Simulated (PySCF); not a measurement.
System: C₄H₃BrO, SMILES Brc1ccco1.

Simulated rotational absorption lines between 2 and 8 GHz at 2 K: rigid rotor with the equilibrium constants and dipole of one optimised conformer (PBE0-D3(BJ)/def2-SVP, PySCF 2.14.0), commonest isotopes; no centrifugal distortion, hyperfine structure, internal rotation or nuclear-spin weights; lines within 1 MHz of each other are summed. Lines of different type are drawn apart.

What are the rotational constants, and what kind of rotor is it?

Rotational constants A, B, C = 9.302, 1.350, 1.179 GHz; Ray's κ = −0.96, a near-prolate asymmetric top.

Assign the strongest lines, as J(Ka,Kc).

```tsv
GHz	upper	lower	type	relative intensity
7.58	3(0,3)	2(0,2)	a	1.00
7.84	3(1,2)	2(1,1)	a	0.78
7.33	3(1,3)	2(1,2)	a	0.69
5.06	2(0,2)	1(0,1)	a	0.35
7.60	3(2,1)	2(2,0)	a	0.26
7.59	3(2,2)	2(2,1)	a	0.26
```

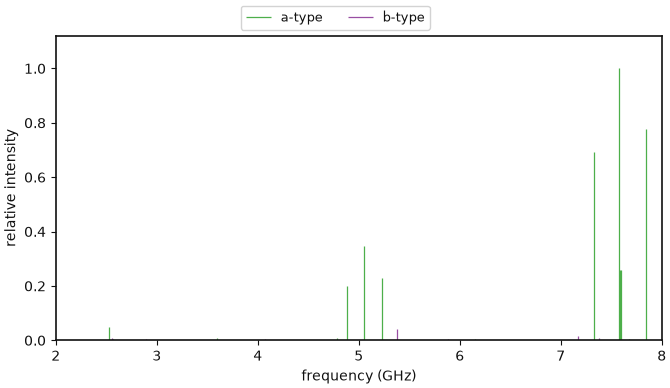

Note: coarse grid, loose stop and no frequency check, small forces are noise and the end may be a saddle.

Cost: the PBE0-D3(BJ)/def2-SVP geometry optimisation behind this (9 atoms in its input) took 52 s on one thread of Intel Xeon 6975P-C, with a peak memory of 0.46 GiB. The host was shared with other jobs, which can slow a run.
